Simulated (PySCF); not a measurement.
## NMR shielding calculation, with input and output: C4H8F2

The run: NMR shielding calculation of C4H8F2, SMILES C[C@@H](F)[C@@H](C)F. Method and program: GIAO PBE0/pcSseg-1 NMR shielding, non-relativistic, gas phase (PySCF 2.14.0).

The geometry comes from this level: GFN2-xTB, NEB image 0 of 0 to 8. It belongs to a series of runs on one base structure; here: NEB image 0 of 0 to 8. Figures and captions count atoms from 1; the log counts them from 0 in places.

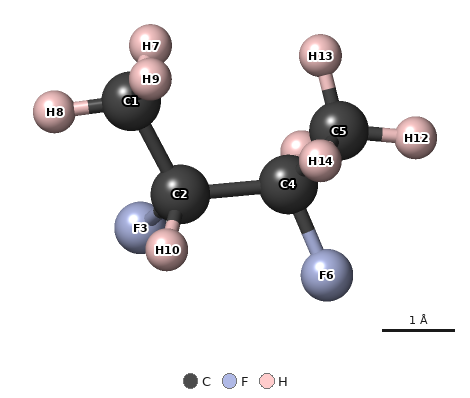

Fig. 1: The structure as given in the input (ball-and-stick view, seen at a tilt; atoms are numbered from 1 in the order of the input). Bond lengths as drawn: C–C 1.52 to 1.53 Å, C–F 1.38 Å and C–H 1.08 to 1.10 Å.

## Summary

```tsv
quantity	value
outcome	converged
total energy	−356.510688 hartree
HOMO	−8.98 eV
LUMO	1.39 eV
dipole moment	3.02 D
isotropic shielding, C	89.7 to 167.6 ppm
isotropic shielding, F	374.2 ppm
isotropic shielding, H	26.8 to 30.8 ppm
hardware	1 CPU thread, shared host
wall time	54 s
peak memory	0.7 GiB
```

## Input file
```
{"job": {"kind": "nmr", "xc": "PBE0", "basis": "pcSseg-1", "pop": false}, "charge": 0, "multiplicity": 1}
C      1.291700     0.583300     0.759800
C      0.716600     0.361700    -0.630000
F      1.723700    -0.137400    -1.437100
C     -0.453700    -0.628200    -0.664600
C     -1.523600    -0.348400     0.378900
F     -1.043200    -0.552200    -1.914400
H      1.511800    -0.370200     1.233500
H      2.217900     1.145400     0.670000
H      0.598400     1.146400     1.375200
H      0.406700     1.308700    -1.090600
H     -0.067900    -1.652600    -0.580000
H     -2.386400    -0.977300     0.173100
H     -1.156800    -0.571800     1.375100
H     -1.836000     0.692000     0.328900
```

The first line tells a small driver script what to run in PySCF; the rest is the geometry in Å.

Command:
```bash
OMP_NUM_THREADS=1 python <driver script> task.json out
```

## The program's output
```
coarse grid: 11480 points
cycle   1  E = -356.3824675722  dE =  4.956e-01  |g| = 6.704e-01  |ddm| = 3.000e+00
cycle   2  E = -356.3234983539  dE =  5.897e-02  |g| = 9.441e-01  |ddm| = 1.088e+00
cycle   3  E = -356.4596398409  dE = -1.361e-01  |g| = 8.188e-02  |ddm| = 6.629e-01
cycle   4  E = -356.4608653865  dE = -1.226e-03  |g| = 3.161e-02  |ddm| = 7.139e-02
cycle   5  E = -356.4610914807  dE = -2.261e-04  |g| = 3.660e-03  |ddm| = 2.658e-02
cycle   6  E = -356.4610939131  dE = -2.432e-06  |g| = 1.496e-03  |ddm| = 3.829e-03
final grid: 111016 points
cycle   7  E = -356.5106718996  dE = -4.836e-05  |g| = 8.545e-03  |ddm| = 2.619e-02
cycle   8  E = -356.5106615744  dE =  1.033e-05  |g| = 1.161e-02  |ddm| = 1.379e-02
cycle   9  E = -356.5106879763  dE = -2.640e-05  |g| = 1.230e-03  |ddm| = 7.749e-03
cycle  10  E = -356.5106882226  dE = -2.464e-07  |g| = 2.321e-04  |ddm| = 1.028e-03
cycle  11  E = -356.5106882316  dE = -8.967e-09  |g| = 4.425e-05  |ddm| = 1.641e-04
cycle  12  E = -356.5106882320  dE = -4.172e-10  |g| = 1.564e-05  |ddm| = 5.161e-05
```

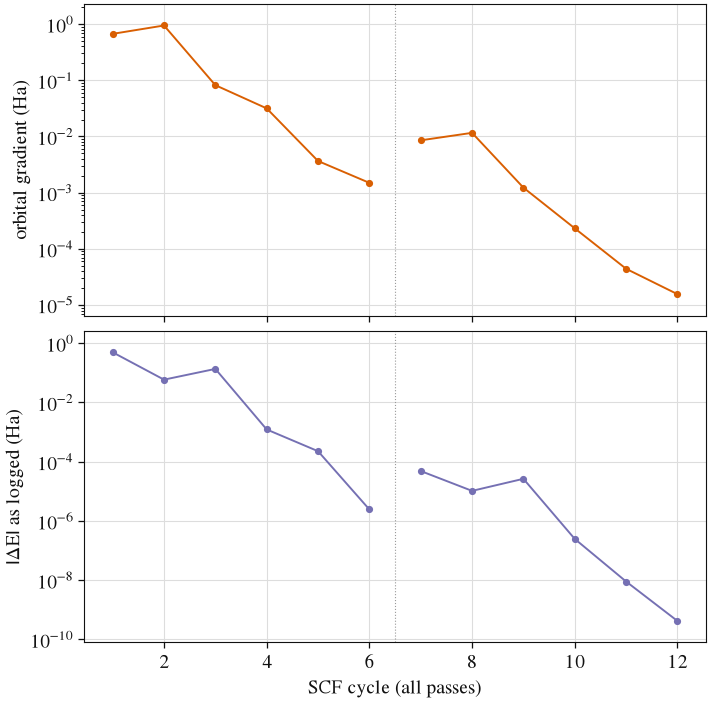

Fig. 2: Convergence of the self-consistent field: orbital gradient and size of the energy change against the SCF cycle. The dotted line marks the change from a coarse to the final integration grid. The first 6 cycles use a coarse grid, the final grid takes over at cycle 7, and the field converges after 12 cycles in all.

```
converged SCF energy = -356.5106882320

GIAO shielding tensors (ppm)
atom      isotropic    diamagn.    paramagn.     s11        s22        s33       span
  0 C      167.586     250.163     -82.578    149.073    169.878    183.806     34.732
  1 C       89.771     244.024    -154.253     59.621     75.854    133.838     74.217
  2 F      374.174     472.812     -98.637    348.218    385.278    389.027     40.809
  3 C       89.711     244.025    -154.314     59.494     75.862    133.776     74.282
  4 C      167.595     250.144     -82.549    149.144    169.814    183.826     34.682
  5 F      374.153     472.816     -98.663    348.161    385.108    389.191     41.030
  6 H       30.607      30.665      -0.058     27.261     29.074     35.486      8.225
  7 H       30.154      28.732       1.423     26.149     27.716     36.598     10.449
  8 H       30.822      30.925      -0.103     26.240     30.106     36.121      9.881
  9 H       26.844      30.297      -3.452     24.920     26.672     28.942      4.022
 10 H       26.836      30.291      -3.455     24.909     26.658     28.941      4.031
 11 H       30.148      28.723       1.425     26.147     27.703     36.595     10.449
 12 H       30.819      30.921      -0.102     26.223     30.123     36.111      9.888
 13 H       30.601      30.647      -0.046     27.265     29.048     35.490      8.225
```

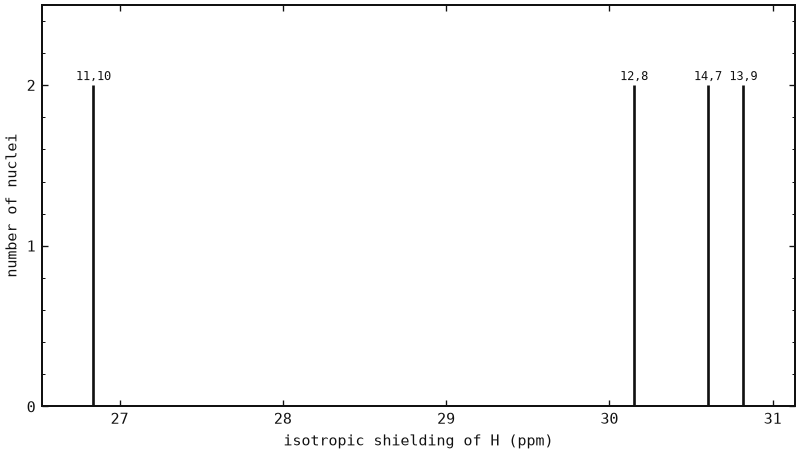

Fig. 3: Isotropic shieldings of the hydrogen nuclei in this fixed geometry, labelled by atom number; shielding grows to the right, so chemical shift grows to the left. The least shielded is H11 (26.8 ppm), the most shielded H9 (30.8 ppm).

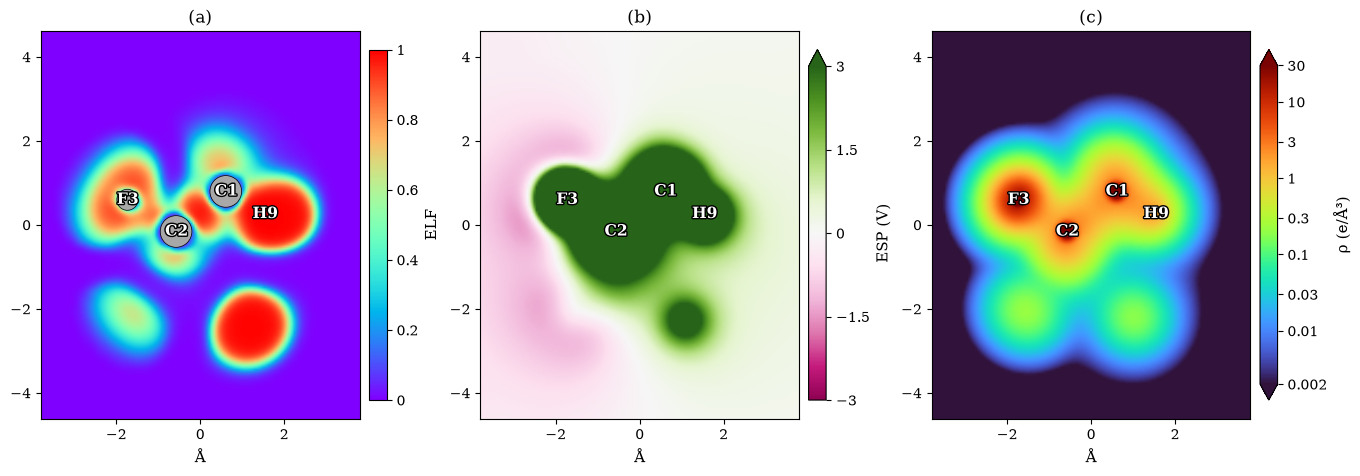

Fig. 4: (a) electron localisation function; (b) molecular electrostatic potential; (c) total electron density on the plane of atoms C1, C2 and F3. Grey discs, where drawn, cover atomic cores. The plane passes through C, F and H nuclei. C–H (1.08 Å): ρ at the midpoint is about 2 e/Å³; the ELF climbs to about 1 towards the hydrogen, as it does in any bond to H (a covalent bond by its length).

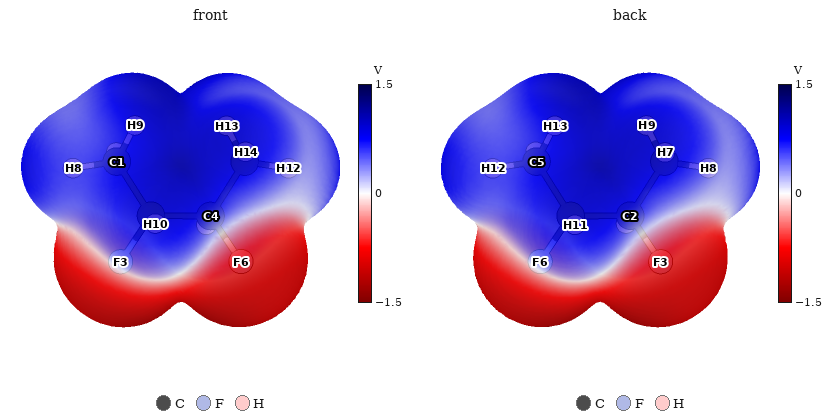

Fig. 5: The molecular electrostatic potential painted on the density surface at 0.002 e/bohr³, seen face on and from behind; the colour scale runs from red (negative) to blue (positive). Its dipole moment is 3.02 D.
